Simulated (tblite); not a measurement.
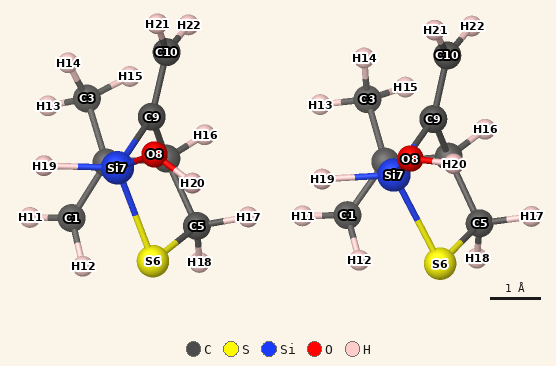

Two geometries of C7H12OSSi, drawn at one scale. One is the start of a relaxation, the other its converged end. Style: ball-and-stick. Shown from a free direction.

Method: GFN2-xTB geometry optimisation, gas phase in tblite. 

### Which one is relaxed?

The right one is the relaxed one. The largest move after the best rigid fit is that of an H atom, 0.54 Å. By element the largest moves are H 0.54 Å, O 0.45 Å, C 0.29 Å, S 0.25 Å, Si 0.21 Å. Near-neighbour distances that change, for instance: H–Si 1.487 → 1.449 Å, C–C 1.564 → 1.527 Å, O–Si 1.654 → 1.621 Å, C–Si 1.852 → 1.883 Å. Among the angles between lasting bonds that change: O–Si–H 112.4° → 102.8°, Si–O–H 113.9° → 122.6°, S–Si–O 106.7° → 114.1°. Groups turn about O–Si by about 25°. After 102 geometry steps the energy has fallen by 0.277 eV.

Timing: the GFN2-xTB geometry optimisation behind this (22 atoms in its input) needed 4.5 s of wall time on one thread of Intel Xeon at 2.5 GHz, with a peak memory of 0.18 GiB. The host was shared with other jobs.
